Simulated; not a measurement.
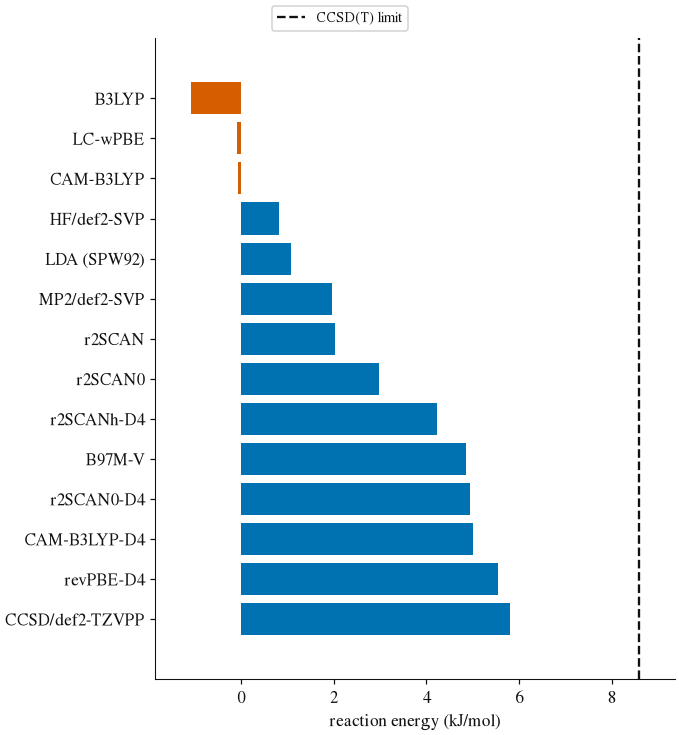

Electronic reaction energy of CH₈BNOSi (CB(N)O[SiH3]) + H₂O (O) → SiH₄O (O[SiH3]) + CH₆BNO (CB(N)O) (SMILES in brackets) at several levels (functionals in def2-TZVPP unless a basis is named), isolated molecules at PBE0-D4 triple-zeta geometries, minima by their frequencies, no zero-point or thermal terms. The line is frozen-core CCSD(T) at the basis limit (MP2 extrapolated from triple and quadruple zeta, plus CCSD(T) less MP2 in a smaller set). No dispersion term is added to B3LYP, LC-wPBE, CAM-B3LYP, r2SCAN and r2SCAN0. The distance of HF/def2-SVP, MP2/def2-SVP and CCSD/def2-TZVPP to the limit includes basis error.

### Which level comes closest to the line (CCSD(T) limit), and which misses most?

Closest CCSD/def2-TZVPP (5.8 kJ/mol), against 8.6 kJ/mol; farthest B3LYP (−1.1 kJ/mol).

### What do zero-point energy and temperature add?

Zero-point change 4.0 kJ/mol; at 298.15 K and 1 bar the CCSD(T) limit plus thermal terms gives an enthalpy of reaction of 9.3 and a free energy of 6.6 kJ/mol (harmonic PBE0-D4 modes, ideal gas).

Caveats: one conformer of each flexible molecule.
